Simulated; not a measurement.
**Ca$_{2}$Ge$_{3}$: single-point calculation**

System: Ca$_{2}$Ge$_{3}$ (10 atoms in the cell).
Method: DFT PBE, scalar-relativistic, plane waves, PAW, no spin polarisation.

The structure was made by a generator, so it may or may not be a known phase. Figures and captions count atoms from 1; the log counts them from 0 in places.

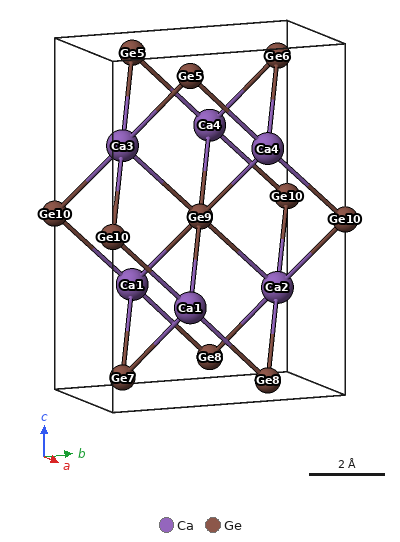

Fig. 1: The structure (ball-and-stick view of the cell of the calculation, seen slightly off an axis; atoms are numbered from 1 in the order of the input).

### Input file
```yaml
crystal:
  lattice:
    - [3.934131631, 0.0, 0.0]
    - [-1.0e-10, 6.8141158686, 0.0]
    - [0.0, 0.0, 9.5946193429]
  atoms:
    - { symbol: Ca, position: [0.0, 0.3333333333, 0.2815655344] }
    - { symbol: Ca, position: [0.5, 0.8333333333, 0.2815655344] }
    - { symbol: Ca, position: [0.5, 0.1666666667, 0.7184344656] }
    - { symbol: Ca, position: [0.0, 0.6666666667, 0.7184344656] }
    - { symbol: Ge, position: [0.0, 0.3333333333, 0.9416157482] }
    - { symbol: Ge, position: [0.5, 0.8333333333, 0.9416157482] }
    - { symbol: Ge, position: [0.5, 0.1666666667, 0.0583842518] }
    - { symbol: Ge, position: [0.0, 0.6666666667, 0.0583842518] }
    - { symbol: Ge, position: [0.5, 0.5, 0.5] }
    - { symbol: Ge, position: [0.0, 0.0, 0.5] }
basis:
  ecutwfc: 420
kpoints:
  mp_grid: { grid: [6, 4, 2] }
hamiltonian:
  xc: pbe
scf:
  occupations: { method: gaussian, width: 0.2 }
  lower_state_search: "off"
output:
  forces: true
  stress: true
  eigenvalues: true
```

Run on 1 thread of Arm Neoverse V2, 24 GiB of memory available, shared host.

Command:
```bash
dft run input.yaml --threads 1 --pin off --max-ram 2048MiB --backend cpu --events-out ev --progress --plain --runs-dir out
```

### Log
```
Engine: dft, aarch64-unknown-linux-gnu
Pseudopotentials: kind: paw
Pseudopotential: Ca, paw, valence charge 10, recommended cutoff 420 eV (normal), Ca.paw
Pseudopotential: Ge, paw, valence charge 14, recommended cutoff 420 eV (normal), Ge.paw
Functional definition: PBE
  parameter kappa = 0.804
  parameter beta = 0.06672455060314922
  exchange = pbe_x(kappa = kappa, mu = beta*pi^2/3)
  correlation = pbe_c(beta = beta)
Crystal: 10 atoms, lattice volume = 257.209 Å³
Basis set: ecut = 420 eV, 5071 PW (Γ), exchange–correlation on 54×96×144 points (8 copies of the dense FFT grid, shifted against one another)
Bands: 75, of which v1, the nominal top of the filled ones, is band 62 counted from 1 (61 counted from 0)
Symmetry: 8 space group operations
Space group: P-3m1 (ITA 164), of the structure as read, at distance tolerance 6.4e-5 Å
k-points: 24 of 48
Non-local potential: Ca, projectors of the file, l = 0: 3, l = 1: 2, l = 2: 2
Non-local potential: Ge, projectors of the file, l = 0: 2, l = 1: 2, l = 2: 3, l = 3: 1
PAW form: soft (Blöchl's): semilocal exchange-correlation on the pseudo side does not see the compensation charge
PAW one-centre angular grid: Ca, 110 points (default); XC on 64 Gauss nodes
PAW one-centre angular grid: Ge, 590 points (default); XC on 64 Gauss nodes
Initial density: superposition of atomic densities (neutral atoms: chi_scale 0, normalization atom), corrected by the library's trained network
Initial wavefunctions: pseudopotential atomic-orbital guess
Functional: x = pbe(κ = 0.804, μ = 0.2195149727645171), c = pbe(β = 0.06672455060314922)
SCF iter   1: F=—  HF=-33041.625426 eV  |F-HF|=—  |Δ(HF+E_count)|=         —  Δρ=1.39e-3  dr2=1.27e-2  ethr=1.77e-3  ⟨swp⟩=9.4  Hψ=7544  notcnv=0
preconditioner: auto → Kerker (q_TF=auto, 2.416 Å⁻¹)  [metal: Δε(μ)=0.117 eV  Ē_g=20.440 eV  σ=0.200 eV  W_gap=0.32  n_scr=60 (ndim 8)  ℏωp=24.9 eV  f_vac=0.000  D(μ)=2.97/eV (n_scr^D=10)]
SCF iter   2: F=—  HF=-33041.627000 eV  |F-HF|=—  |Δ(HF+E_count)|=   1.57e-3  Δρ=8.83e-4  dr2=6.22e-3  ethr=1.03e-5  ⟨swp⟩=2.0  Hψ=2459  notcnv=0
SCF iter   3: F=—  HF=-33041.626832 eV  |F-HF|=—  |Δ(HF+E_count)|=   1.68e-4  Δρ=2.94e-4  dr2=7.51e-4  ethr=5.01e-6  ⟨swp⟩=2.0  Hψ=2013  notcnv=0
SCF iter   4: F=—  HF=-33041.626763 eV  |F-HF|=—  |Δ(HF+E_count)|=   6.88e-5  Δρ=1.67e-4  dr2=1.53e-4  ethr=6.05e-7  ⟨swp⟩=2.0  Hψ=3060  notcnv=0
SCF iter   5: F=—  HF=-33041.626753 eV  |F-HF|=—  |Δ(HF+E_count)|=   9.33e-6  Δρ=9.20e-5  dr2=6.94e-5  ethr=1.23e-7  ⟨swp⟩=2.0  Hψ=3065  notcnv=0
SCF iter   6: F=—  HF=-33041.626937 eV  |F-HF|=—  |Δ(HF+E_count)|=   1.83e-4  Δρ=2.42e-5  dr2=6.10e-6  ethr=5.59e-8  ⟨swp⟩=2.3  Hψ=2425  notcnv=0
SCF iter   7: F=—  HF=-33041.626937 eV  |F-HF|=—  |Δ(HF+E_count)|=   3.85e-7  Δρ=9.97e-6  dr2=8.71e-7  ethr=4.92e-9  ⟨swp⟩=2.0  Hψ=2002  notcnv=0
SCF iter   8: F=-33041.626937 eV  HF=-33041.626937 eV  |F-HF|=1.07e-7  |Δ(HF+E_count)|=   2.56e-8  Δρ=4.42e-6  dr2=7.52e-8  ethr=8.06e-11  ⟨swp⟩=8.8  Hψ=8603  notcnv=0
SCF 1 converged in 8 iterations: F = -33041.626937 eV  dr2 = 7.52e-8
  greatest PAW one-centre occupation: 0.998 electrons in one spin orbital (limit 2), on the Ge atom at site 9 (counted from 0), in its partial waves of l = 2
```

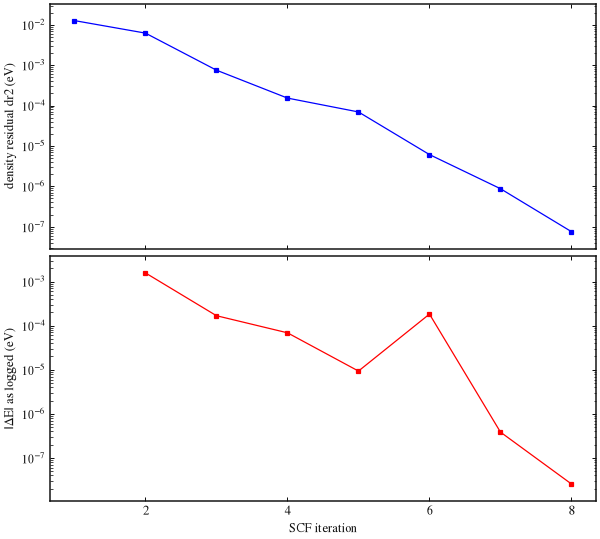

Fig. 2: Convergence of the self-consistent field: density residual dr2 and size of the energy change against the SCF iteration. The residual falls at every step.

```
SCF converged after 8 iterations
Free energy (F): -33041.626937 eV
Harris-Foulkes:  -33041.626937 eV  (|F-HF|=1.07e-7)
Internal energy: -33041.565877 eV  (E = F + TS)
E sigma→0 (E₀):  -33041.596407 eV
Entropy (-TS):   -0.061060 eV (-6.106 meV/atom)
Fermi energy:    7.572571 eV
--- Per-component energies (eV) ---
  E_band       = -1479.456021
  E_kinetic    = 1777.255155
  E_local      = -18717.574478  (includes V_loc(G=0)·N_el)
  E_nonlocal   = 2757.219492
  E_hartree    = 7948.808410
  E_xc         = -1001.926348
  E_vxc        = -1071.561060  (∫ρ·V_xc dr)
  E_paw        = -15545.008712  (= ΣΔE_a)
  E_vpaw       = -2122.423541  (= ΣTr[D̂ρ^β])
  E_aug_tail   = 0.001752  (compensation charges beyond the density's cutoff)
  E_ewald      = -10260.341149
  E_smearing   = -0.061060  (= −TS)
  E_closure    = 0.000000  (closes the sum)
  Σ components = -33041.626937   (vs F -33041.626937, Δ=0.00e0)
--- Forces (eV/Å), atoms counted from 1 ---
  atom   1  Ca    -0.00000000     0.00480657     0.03570491
  atom   2  Ca    -0.00000000     0.00480657     0.03570491
  atom   3  Ca     0.00000000    -0.00480657    -0.03570491
  atom   4  Ca     0.00000000    -0.00480657    -0.03570491
  atom   5  Ge    -0.00000000     0.00559779     0.00036142
  atom   6  Ge    -0.00000000     0.00559779     0.00036142
  atom   7  Ge     0.00000000    -0.00559779    -0.00036142
  atom   8  Ge     0.00000000    -0.00559779    -0.00036142
  atom   9  Ge     0.00000000    -0.00000000     0.00000000
  atom  10  Ge    -0.00000000     0.00000000     0.00000000
  max |Σ_I F_I| component: 3.47e-18 eV/Å
--- Stress (GPa, compression-positive) ---
        0.214288       0.000000       0.000000
        0.000000      -0.270283      -0.014881
        0.000000      -0.014881      -0.183712
  P = ⅓ Tr σ = -0.0799 GPa (-0.799 kbar)
--- Band table (eV; the first three rows and the last of 24) ---
  k-point 0: bands = ["-33.3081", "-33.3075", "-33.2989", "-33.2987", "-16.5663", "-16.5662", "-16.5656", "-16.5103", "-16.4987", "-16.4972", "-16.4841", "-16.4535", "-16.4345", "-16.4300", "-16.4195", "-16.4189", "-16.4186", "-16.4118", "-16.4087", "-16.3885", "-16.3699", "-16.3646", "-16.3564", "-16.3546", "-16.3361", "-16.3195", "-16.3152", "-16.3122", "-16.3104", "-16.3053", "-16.3049", "-16.3046", "-16.2676", "-16.2650", "-14.4055", "-14.4030", "-14.3537", "-14.3314", "-14.3199", "-14.3167", "-14.3104", "-14.3085", "-14.2909", "-14.2892", "-14.2885", "-14.2869", "-3.6078", "-1.4661", "-0.7526", "0.2442", "0.4030", "1.9987", "4.7643", "5.1325", "5.8588", "5.9692", "6.0248", "6.5298", "6.6873", "7.5785", "7.5789", "8.4185", "8.4242", "8.8763", "9.0575", "9.0610", "9.4918", "9.6134", "10.5914", "10.8053", "10.8057", "10.8081", "10.8096", "11.0176", "11.1349"]
  k-point 1: bands = ["-33.3081", "-33.3076", "-33.2988", "-33.2987", "-16.5663", "-16.5662", "-16.5656", "-16.5103", "-16.4987", "-16.4972", "-16.4840", "-16.4536", "-16.4346", "-16.4299", "-16.4195", "-16.4189", "-16.4186", "-16.4119", "-16.4086", "-16.3885", "-16.3699", "-16.3646", "-16.3564", "-16.3546", "-16.3362", "-16.3194", "-16.3152", "-16.3121", "-16.3104", "-16.3054", "-16.3049", "-16.3046", "-16.2676", "-16.2650", "-14.4048", "-14.4038", "-14.3485", "-14.3366", "-14.3186", "-14.3157", "-14.3113", "-14.3096", "-14.2914", "-14.2891", "-14.2887", "-14.2863", "-3.5997", "-1.4670", "-0.8123", "0.2442", "0.4090", "2.2448", "4.4663", "4.8089", "5.5233", "5.9759", "6.0613", "6.7732", "7.5445", "7.5447", "8.2508", "8.3536", "8.5704", "8.7329", "8.8692", "9.0082", "9.3682", "9.3720", "10.0370", "10.0375", "10.5670", "11.0819", "11.1576", "11.3107", "11.3107"]
  k-point 2: bands = ["-33.3068", "-33.3062", "-33.3002", "-33.3000", "-16.5668", "-16.5662", "-16.5613", "-16.5249", "-16.4956", "-16.4898", "-16.4862", "-16.4474", "-16.4365", "-16.4331", "-16.4194", "-16.4190", "-16.4176", "-16.4128", "-16.4000", "-16.3928", "-16.3767", "-16.3597", "-16.3577", "-16.3566", "-16.3309", "-16.3189", "-16.3159", "-16.3120", "-16.3107", "-16.3083", "-16.3051", "-16.3045", "-16.2672", "-16.2653", "-14.3893", "-14.3863", "-14.3491", "-14.3277", "-14.3254", "-14.3126", "-14.3113", "-14.3082", "-14.3069", "-14.3057", "-14.2928", "-14.2902", "-3.4283", "-2.0942", "-0.6219", "0.1770", "1.0638", "2.0832", "4.3603", "5.5809", "5.6293", "6.1351", "6.5007", "6.5624", "6.6166", "6.6265", "7.2241", "8.3139", "8.3575", "8.5264", "9.0049", "9.4998", "9.5443", "9.9490", "10.1336", "10.6425", "10.6527", "10.6563", "11.1903", "11.2897", "11.3532"]
  k-point 23: bands = ["-33.2988", "-33.2988", "-33.2987", "-33.2987", "-16.5654", "-16.5654", "-16.5101", "-16.5101", "-16.4831", "-16.4831", "-16.4536", "-16.4536", "-16.4312", "-16.4312", "-16.4194", "-16.4194", "-16.4122", "-16.4122", "-16.4100", "-16.4100", "-16.3881", "-16.3881", "-16.3644", "-16.3644", "-16.3353", "-16.3353", "-16.3178", "-16.3178", "-16.3137", "-16.3137", "-16.3054", "-16.3054", "-16.2648", "-16.2648", "-14.4033", "-14.4033", "-14.4021", "-14.4021", "-14.3190", "-14.3190", "-14.3171", "-14.3171", "-14.3132", "-14.3132", "-14.3093", "-14.3093", "-1.4662", "-1.4662", "0.2430", "0.2430", "0.4082", "0.4082", "4.4672", "4.4672", "5.5268", "5.5268", "5.9760", "5.9760", "6.0617", "6.0617", "6.7726", "6.7726", "8.2497", "8.2497", "8.3517", "8.3517", "8.7331", "8.7331", "10.5663", "10.5663", "11.0813", "11.0813", "11.1574", "11.1574", "11.5837"]
```

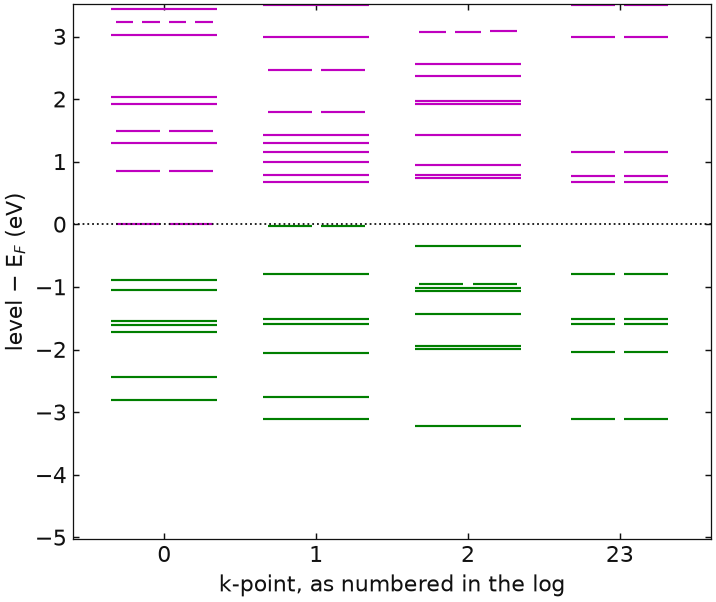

Fig. 3: Kohn–Sham levels near the Fermi level (dotted) at the few k-points that the log prints; levels within 0.02 eV of each other stand side by side. The system is metallic on the full mesh.

### Results in brief

| quantity | value |
| --- | --- |
| outcome | converged |
| space group (tolerance 0.01 Å) | P-3m1 (164) |
| electrons treated | 124 |
| free energy | −33041.6269 eV |
| Fermi energy | 7.573 eV |
| gap on the k-point mesh | none (metallic) |
| pressure | −0.08 GPa |
| largest force (length of the vector) | 0.036 eV/Å |
| wall time | 21 s |
| peak memory | 0.64 GiB |
